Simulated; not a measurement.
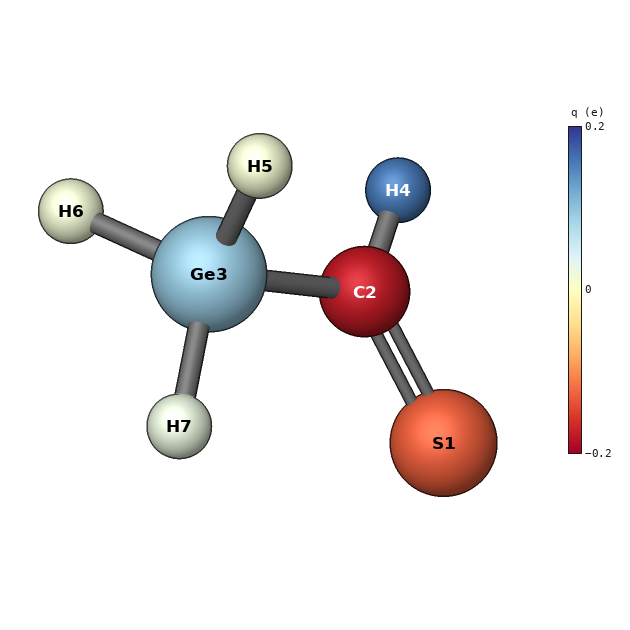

Atoms are coloured by their Mulliken charges. Computed geometry: PBE0-D4/def2-TZVP optimisation. No frequency run is at hand to confirm it as a minimum. Method: RKS PBE0-D4/def2-TZVP.

Give the Mulliken charges atom by atom.

```csv
atom,value (e)
S1,−0.13
C2,−0.18
Ge3,0.09
H4,0.16
H5,0.02
H6,0.02
H7,0.02
```

Mulliken values depend strongly on the basis set and can even reverse the polarity of a bond.

Run time: a run of the PBE0-D4/def2-TZVP relaxation behind this (7 atoms in its input) took 79 s of wall time on 2 threads of Arm Neoverse V1. The host was shared with other jobs. The program was a development build.
